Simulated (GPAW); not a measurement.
## Magnetic state of Fe5 on W4 001 from several starts

Aim: find out whether Fe5 on W4 001 carries moments, and which collinear order costs least.

Program: GPAW 26.7.0. Level of theory: PBE; plane waves with GPAW's PAW setups, scalar-relativistic. Results are calculated unless marked as measured.

## Step 1: The structure

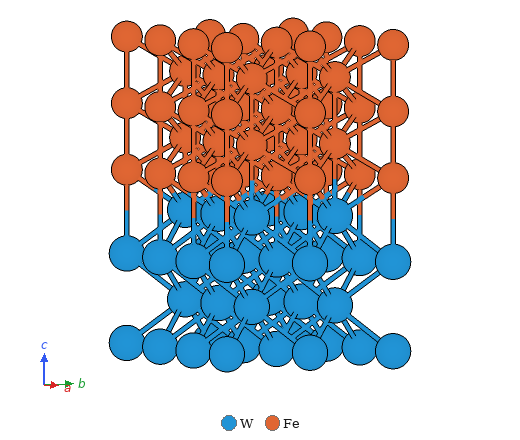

The starting structure, seen from the side, with the c axis up (tungsten blue, iron orange). 3×2×1 cells are drawn. Some periodic images of atoms are drawn too.

The cell holds 9 atoms: 4 W and 5 Fe. Cell: a = 3.165 Å, b = 3.165 Å, c = 22.839 Å, α = 90.0°, β = 90.0°, γ = 90.0°. ideal sites on the substrate's mesh, layer spacings from atomic volumes, unrelaxed, 12 A of vacuum. Vacuum lies along c.

## Step 2: Order 1, typed as ferro +++++

The parallel start comes first: it fits the smallest cell, keeps the most symmetry and shows whether parallel moments form.

Contents of order1.py:

```python
import json
import numpy as np
from ase import Atoms
from ase.parallel import paropen, parprint
from gpaw import GPAW

atoms = Atoms(['W', 'W', 'W', 'W', 'Fe', 'Fe', 'Fe', 'Fe', 'Fe'],
    cell=[[3.165, 0.0, 0.0],
         [0.0, 3.165, 0.0],
         [0.0, 0.0, 22.83883]],
    scaled_positions=[[0.0, 0.0, 0.26271],
         [0.5, 0.5, 0.33199],
         [0.0, 0.0, 0.401271],
         [0.5, 0.5, 0.470551],
         [0.0, 0.0, 0.530979],
         [0.5, 0.5, 0.582557],
         [0.0, 0.0, 0.634134],
         [0.5, 0.5, 0.685712],
         [0.0, 0.0, 0.73729]],
    pbc=True,
    magmoms=[0.0, 0.0, 0.0, 0.0, 2.6, 2.6, 2.6, 2.6, 2.6])
atoms.calc = GPAW(mode={'name': 'pw', 'ecut': 450},
    xc='PBE',
    kpts={'size': (18, 18, 1), 'gamma': True},
    occupations={'name': 'fermi-dirac', 'width': 0.05},
    convergence={'density': 1e-05, 'energy': 1e-05},
    maxiter=200,
    mixer={'name': 'pulay', 'beta': 0.03, 'nmaxold': 8, 'weight': 100},
    symmetry={'tolerance': 1e-4},
    txt='order1.txt')
e = atoms.get_potential_energy(force_consistent=True)
res = {'free_energy': e, 'energy_sigma0': atoms.get_potential_energy(), 'fermi_energy': atoms.calc.get_fermi_level()}
res['moments'] = atoms.get_magnetic_moments().tolist()
res['total'] = atoms.get_magnetic_moment()
parprint('site moments (muB):', np.round(res['moments'], 3))
parprint(f"total moment: {res['total']:.3f} muB")
parprint(f'free energy: {e:.6f} eV')
atoms.calc.write('order1.gpw')
with paropen('results.json', 'w') as f:
    json.dump(res, f)
```

Launch:

```
> OMP_NUM_THREADS=1 mpirun -n 4 gpaw python order1.py > order1.log
```

Numbers of over 12 decimals in the logs are rounded to 6 here.

What it wrote:

```text
site moments (muB): [ 0.153 -0.018  0.014 -0.209  1.481  2.153  2.173  2.432  2.834]
total moment: 11.183 muB
free energy: -85.969761 eV

--- order1.txt ---
Input parameters:
  mode=PW(ecut=450),
  convergence={'density': 1e-05, 'energy': 1e-05},
  kpts=MonkhorstPack(size=(18, 18, 1), gamma=True),
  maxiter=200,
  mixer=Pulay(name='pulay', nmaxold=8, beta=0.03, weight=100, sigma=0.015, g_ss=None),
  occupations=Occupations(name='fermi-dirac', width=0.05),
  symmetry=Symmetry(tolerance=0.0001),
  xc=XC(name='PBE')

Diagonalizing LCAO Hamiltonian
Converting LCAO to pw mode
   .-------.
  /|       |
 * |       |
 | |       |
 | |       |
 | |       |
 | |       |
 | |       |
 | |       |
 Fe|       |
 | |  Fe   |
 | |       |
 Fe|       |
 | |  Fe   |
 | |       |
 Fe|       |
 | |  W    |
 | |       |
 | |       |
 W |       |
 | |  W    |
 | |       |
 | |       |
 W |       |
 | |       |
 | |       |
 | |       |
 | |       |
 | .-------.
 |/       /
 *-------*

Atoms  # Å, Bohr magnetons
|   | symbol |        x |        y |         z |    initial magnetic moments |
|---|--------|----------|----------|-----------|-----------------------------|
| 0 |      W | 0.000000 | 0.000000 |  5.999989 | ( 0.0000,  0.0000,  0.0000) |
| 1 |      W | 1.582500 | 1.582500 |  7.582263 | ( 0.0000,  0.0000,  0.0000) |
| 2 |      W | 0.000000 | 0.000000 |  9.164560 | ( 0.0000,  0.0000,  0.0000) |
| 3 |      W | 1.582500 | 1.582500 | 10.746834 | ( 0.0000,  0.0000,  0.0000) |
| 4 |     Fe | 0.000000 | 0.000000 | 12.126939 | ( 0.0000,  0.0000,  2.6000) |
| 5 |     Fe | 1.582500 | 1.582500 | 13.304920 | ( 0.0000,  0.0000,  2.6000) |
| 6 |     Fe | 0.000000 | 0.000000 | 14.482879 | ( 0.0000,  0.0000,  2.6000) |
| 7 |     Fe | 1.582500 | 1.582500 | 15.660860 | ( 0.0000,  0.0000,  2.6000) |
| 8 |     Fe | 0.000000 | 0.000000 | 16.838841 | ( 0.0000,  0.0000,  2.6000) |

Unit cell  # Å
| periodic |        x |        y |         z |   lengths |    angles |
|----------|----------|----------|-----------|-----------|-----------|
|      yes | 3.165000 | 0.000000 |  0.000000 |  3.165000 | 90.000000 |
|      yes | 0.000000 | 3.165000 |  0.000000 |  3.165000 | 90.000000 |
|      yes | 0.000000 | 0.000000 | 22.838830 | 22.838830 | 90.000000 |

Number of symmetries: 8

BZ-sampling:
  Number of BZ points: 324
  Number of IBZ points: 55

  Monkhorst-Pack size: [18, 18, 1]
  Monkhorst-Pack shift: [0.027778, 0.027778, 0.0]

K-points  # in reciprocal-cell coordinates
|     |                                coordinates |     weight |
|-----|--------------------------------------------|------------|
|   0 | ( -0.00000000,  -0.00000000,   0.00000000) | 0.00308642 |
|   1 | (  0.05555556,  -0.00000000,   0.00000000) | 0.01234568 |
|   2 | (  0.05555556,   0.05555556,   0.00000000) | 0.01234568 |
|   3 | (  0.11111111,  -0.00000000,   0.00000000) | 0.01234568 |
|   4 | (  0.11111111,   0.05555556,   0.00000000) | 0.02469136 |
|   5 | (  0.11111111,   0.11111111,   0.00000000) | 0.01234568 |
|   6 | (  0.16666667,  -0.00000000,   0.00000000) | 0.01234568 |
|   7 | (  0.16666667,   0.05555556,   0.00000000) | 0.02469136 |
|   8 | (  0.16666667,   0.11111111,   0.00000000) | 0.02469136 |
|   9 | (  0.16666667,   0.16666667,   0.00000000) | 0.01234568 |
| ... |                                            |            |
|  54 | (  0.50000000,   0.50000000,   0.00000000) | 0.00308642 |

Plane wave coefficients: 5023
Cutoff: 450.000000 eV

Spin-components: 2 (collinear spins)
Bands:           70
Projectors:      54
Spin-degeneracy: 1
Datatype:        complex128

Parallelization:
  kpt:    4
  domain: 1
  band:   1

Density:
  Valence electrons: 96.0
  Components: 2
  Grid points: [ 16  16 112]
  Charge: 0.0  # |e|

Potential:
  Grid points: [ 16  16 112]

species:
  W:
    name:    Tungsten
    Z:       74.0
    valence: 14
    core:    60
    charge:  0.0  # [|e|]
    compensation charges:
      type: gauss
      rc: 0.40  # [Å]
      lmax: 2
    cutoffs:
      filter: 2.36  # [Å]
      core: 3.02  # [Å]
    projectors
    | kind |    occ | energy [eV] | rcut [Å] |
    |------|--------|-------------|----------|
    |   5s |  2.000 |     -78.830 |    1.344 |
    |   6s |  2.000 |      -5.697 |    1.344 |
    |   5p |  6.000 |     -43.233 |    1.355 |
    |   6p |  0.000 |      -1.367 |    1.355 |
    |   5d |  4.000 |      -4.494 |    1.228 |
    |    d |        |      22.717 |    1.228 |

    Using partial waves for W as LCAO basis

  Fe:
    name:    Iron
    Z:       26.0
    valence: 8
    core:    18
    charge:  0.0  # [|e|]
    compensation charges:
      type: gauss
      rc: 0.33  # [Å]
      lmax: 2
    cutoffs:
      filter: 2.06  # [Å]
      core: 2.67  # [Å]
    projectors
    | kind |    occ | energy [eV] | rcut [Å] |
    |------|--------|-------------|----------|
    |   4s |  2.000 |      -5.291 |    1.164 |
    |   4p |  0.000 |      -1.326 |    1.058 |
    |   3d |  6.000 |      -7.505 |    1.058 |
    |    s |        |      21.920 |    1.164 |
    |    p |        |      25.885 |    1.058 |
    |    d |        |      19.706 |    1.058 |

    Using partial waves for Fe as LCAO basis

Reference energy: -1928183.959620  # eV

eigensolver:
  PPCG
  Converge bands: occupied
  niter=2

density mixing:
  Pulay-Mixer
  Linear mixing parameters: 0.03
  Old densities: 8
  Fourier metric: weight=100, sigma=0.015

occupation numbers:
  Fermi-Dirac:
    width: 0.0500  # eV

poisson solver:
  ecut: 3600.000000  # eV

xc functional:
  name: PBE with 2 nearest neighbor stencil

convergence criteria:
- Maximum integral of absolute [dens]ity change: 1e-05 electrons / valence electron
- Maximum [total energy] change in last 3 cyles: 1e-05 eV / valence electron
- Maximum integral of absolute [eigenst]ate change: 4e-08 eV^2 / valence electron
maximum number of iterations: 200

SCF iterations
|iter     |      energy | eigst |  dens |  magmom |
|---------|-------------|-------|-------|---------|
|iter:   1|       0s |  -96.047755 | +0.26 |       | +13.0189|
|iter:   2|      13s | -130.706071 | -0.18 | -0.75 | +12.8895|
|iter:   3|      25s |  -88.626620 | -0.95 | -0.46 | +12.8622|
|iter:   4|      38s |  -87.449863 | -2.14 | -0.95 | +12.8291|
|iter:   5|      51s |  -86.822936 | -2.48 | -1.04 | +12.7654|
|iter:   6|      63s |  -87.346215 | -2.18 | -1.08 | +12.7127|
|iter:   7|      76s |  -86.697316 | -2.75 | -1.03 | +12.6642|
|iter:   8|      88s |  -85.756234 | -1.81 | -1.08 | +12.4868|
|iter:   9|     101s |  -85.735224 | -2.50 | -1.26 | +12.4057|
|iter:  10|     113s |  -85.661041 | -2.29 | -1.29 | +12.2398|
[... 55 iterations left out ...]
|iter:  66|     777s |  -85.921263c| -8.47c| -4.65 | +11.1854|
|iter:  67|     783s |  -85.921264c| -8.10c| -4.68 | +11.1859|
|iter:  68|     788s |  -85.921264c| -8.57c| -4.75 | +11.1861|
|iter:  69|     794s |  -85.921263c| -8.97c| -4.78 | +11.1861|
|iter:  70|     800s |  -85.921262c| -8.66c| -4.79 | +11.1859|
|iter:  71|     806s |  -85.921262c| -8.30c| -4.84 | +11.1852|
|iter:  72|     812s |  -85.921262c| -8.62c| -4.91 | +11.1846|
|iter:  73|     818s |  -85.921262c| -8.69c| -4.93 | +11.1842|
|iter:  74|     824s |  -85.921262c| -8.59c| -4.98 | +11.1836|
|iter:  75|     830s |  -85.921262c| -8.87c| -5.03c| +11.1834|

Converged in 75 steps
Energy contributions relative to reference atoms: (reference = -1928183.959620)

Energy contributions:
  Kinetic:          42.310213
  Coulomb:         -44.720596
  Zero:              0.657248
  External:          0.000000
  Xc:              -84.119628
  Entropy:          -0.096998
  Spinorbit:         0.000000
  ----------------------------
  Free energy:     -85.969761
  Extrapolated:    -85.921262

dipole moment: (-46.792229, -46.792229, 0.065621)  # |e|*Ang

Total magnetic moment: (0.000000, 0.000000, 11.183373)

Local magnetic moments
|        x |        y |         z |
|----------|----------|-----------|
| 0.000000 | 0.000000 |  0.152776 |  # W    0
| 0.000000 | 0.000000 | -0.018063 |  # W    1
| 0.000000 | 0.000000 |  0.013934 |  # W    2
| 0.000000 | 0.000000 | -0.208555 |  # W    3
| 0.000000 | 0.000000 |  1.480638 |  # Fe   4
| 0.000000 | 0.000000 |  2.152700 |  # Fe   5
| 0.000000 | 0.000000 |  2.172984 |  # Fe   6
| 0.000000 | 0.000000 |  2.432007 |  # Fe   7
| 0.000000 | 0.000000 |  2.834440 |  # Fe   8

Fermi level: 4.743
Eigenvalues  # (at kpt = [-0.000, -0.000, 0.000])
| band index |      eig [eV] | occ [0-1] |      eig [eV] | occ [0-1] |
|------------|---------------|-----------|---------------|-----------|
|          0 |       -69.047 |     1.000 |       -69.103 |     1.000 |
|        ... |               |           |               |           |
|         41 |         3.105 |     1.000 |         4.561 |     0.975 |
|         42 |         3.261 |     1.000 |         4.647 |     0.873 |
|         43 |         3.582 |     1.000 |         4.837 |     0.134 |
|         44 |         3.689 |     1.000 |         4.837 |     0.134 |
|         45 |         3.697 |     1.000 |         4.845 |     0.117 |
|         46 |         3.697 |     1.000 |         5.048 |     0.002 |
|         47 |         3.865 |     1.000 |         5.260 |     0.000 |
|         48 |         3.865 |     1.000 |         5.346 |     0.000 |
|         49 |         4.054 |     1.000 |         5.346 |     0.000 |
|         50 |         4.201 |     1.000 |         5.821 |     0.000 |
|         51 |         4.383 |     0.999 |         5.836 |     0.000 |
|         52 |         4.411 |     0.999 |         5.856 |     0.000 |
|         53 |         4.477 |     0.995 |         5.856 |     0.000 |
|         54 |         4.477 |     0.995 |         6.305 |     0.000 |
|         55 |         4.817 |     0.186 |         6.471 |     0.000 |
|         56 |         5.139 |     0.000 |         6.546 |     0.000 |
|        ... |               |           |               |           |
|         69 |         9.409 |     0.000 |         9.484 |     0.000 |

No gap
No difference between direct/indirect transitions
```

Elapsed: 14 min, on 4 MPI ranks of Arm Neoverse V2, shared host; peak memory 1.6 GiB; 57 min of CPU time.

Spin moment in the augmentation sphere by atom:

```
atom  spin moment in the augmentation sphere (μB)
  W1                                         0.15
  W2                                        -0.02
  W3                                         0.01
  W4                                        -0.21
 Fe5                                         1.48
 Fe6                                         2.15
 Fe7                                         2.17
 Fe8                                         2.43
 Fe9                                         2.83
```

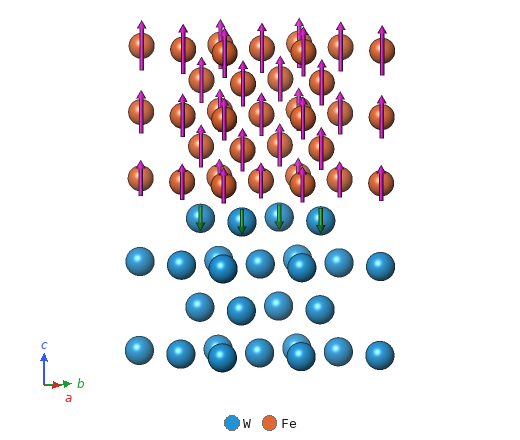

Spin moment in the augmentation sphere as arrows, the longest 2.83 μB. Up and down stand for the sign. Arrows give size and sign along the axis of quantisation, drawn up and down the page. Each arrow also spans its atom, so small moments look longer than they are. The two directions have two colours. 2×2×1 cells are drawn. Some periodic images of atoms are drawn too.

Numbers from this step:

```yaml
magnetization: 11.18 μB
final_state: ferromagnetic
```

After 75 cycles the largest moment stands at 2.83 μB.

[end of part 1 of 2]

[Logs and program files are shortened in this print: banners, set-up blocks, solver, clock and traceback lines can be left out without a mark of their own.]

[Logs are printed without paths, hosts, clocks, repeated set-up lines and the standing remarks that a program may print on its own settings, such as how far it seeks lower states.]

[Hosts, paths, dates, database ids (printed as entryN), source tags and the programs' standing remarks are cut or masked in the printed files.]

[Where a cell is said to come from a database of computed structures, the database is the Materials Project.]
